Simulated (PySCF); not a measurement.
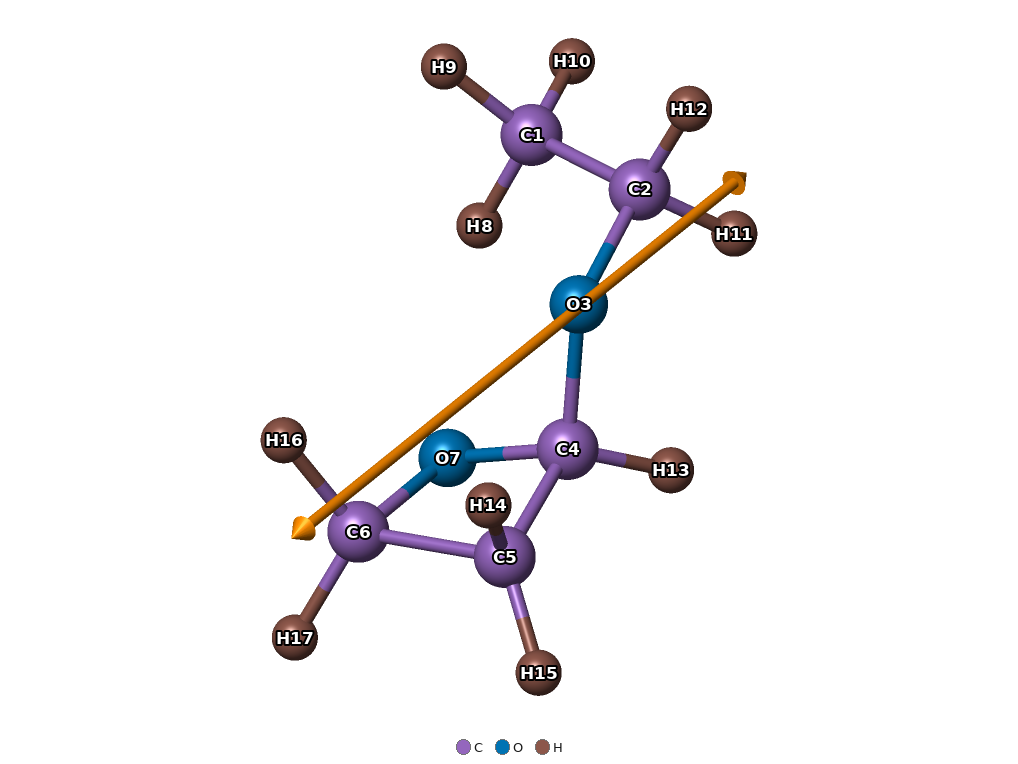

The double arrow shows the direction of the transition dipole to excited singlet state 4 (its length means nothing). Geometry: a distorted geometry made from a computed GFN2-xTB structure, not a minimum. Method: TDDFT PBE0/def2-SVPD, vertical, gas phase, core orbitals frozen in the response (PySCF 2.14.0).

> How is the transition polarised?

Nearly parallel to the C6–O7 bond.

> Where does the transition lie, and how strong is it?

7.61 eV (163 nm), oscillator strength 0.021, mainly HOMO−1 → LUMO (weight 0.78); transition dipole 0.86 D.

The TDDFT PBE0/def2-SVPD run behind this (17 atoms in its input) took 63 s on one thread of Arm Neoverse N1, with a peak memory of 0.92 GiB. The host was shared with other jobs, which can slow a run.
